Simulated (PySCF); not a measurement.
**CH$_{2}$I (the Iodomethyl Radical) (doublet): density, localisation and related maps**

```xyz
4

C    -0.2419   -0.0055    0.0073
I     1.7977   -0.0104   -0.1269
H    -0.7437    0.9337    0.2394
H    -0.7741   -0.9431   -0.1529
```

Geometry: PBE0-D3(BJ)/def2-SVP.

The calculation used PySCF, PBE0/pcH-2 I:dyall-v3z, SCF density, gas phase, X2C.

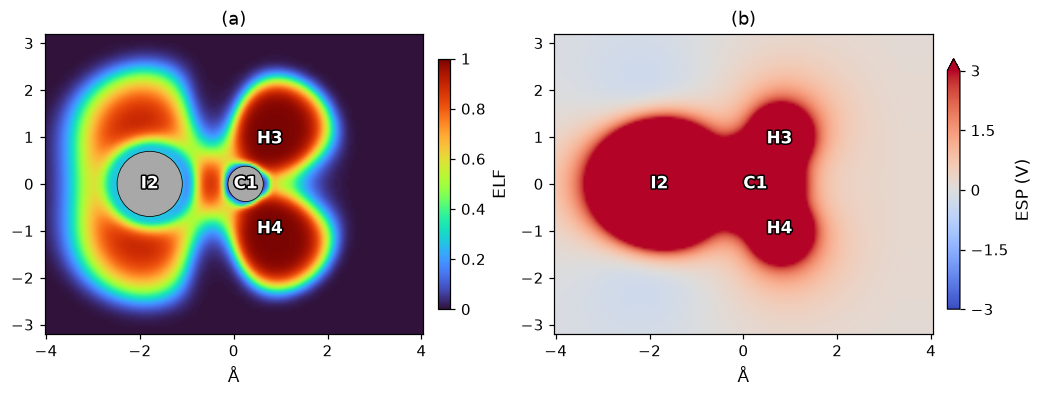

Figure 1. (a) ELF; (b) molecular electrostatic potential on the molecular plane. Grey discs cover the atomic cores in the ELF map.

> What does the map show?

- Atoms in the plane: C, I and H.
- C–I (2.04 Å): the ELF peaks at about 0.85 between the atoms; localised, covalent bonding.
- C–H (1.09 Å): the ELF climbs to about 1 towards the hydrogen, as it does in any bond to H: an ordinary covalent bond to hydrogen.
- The ELF also peaks beside I2, away from the bonds: non-bonding electrons, paired or unpaired.
- Outside the dense part of the molecule the potential is most negative (−0.3 V) near I2.

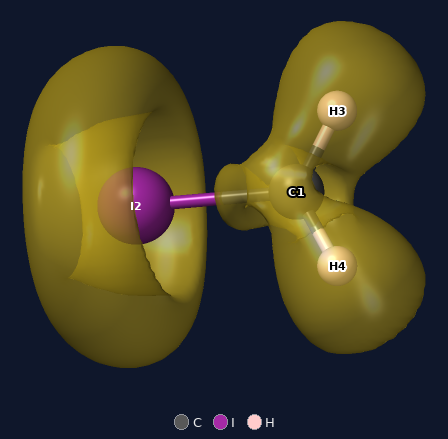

Figure 2. Isosurface of the electron localisation function at 0.75 (yellow), seen at a tilt. Core shells and regions of very low density are left out.

> Where are the electrons localised?

The surface consists of one ring or bowl of non-bonding electrons around I and one joined region spread over several atoms (C, H), in which their bonds and any lone pairs are merged.

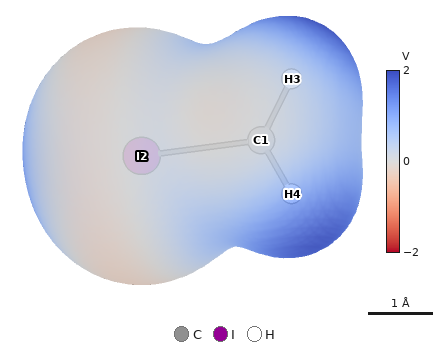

Figure 3. The molecular electrostatic potential painted on the density surface at 0.004 e/bohr³, seen at a tilt; red is negative and blue positive.

> Where is the surface potential most negative and most positive?

The most negative region (about −0.2 V) lies over I2, the most positive (about +1.9 V) over H3 and H4. I2 shows a σ-hole: about +1.7 V at the tip opposite its bond, against about −0.1 V on its flanks.

> What dipole moment does the calculation give?

Its dipole moment is 0.72 D.

The PySCF run behind this (4 atoms in its input) took 1.9 min (wall time) on one thread of Arm Neoverse V1, with a peak memory of 1 GiB. The host was shared, so the time is rough.
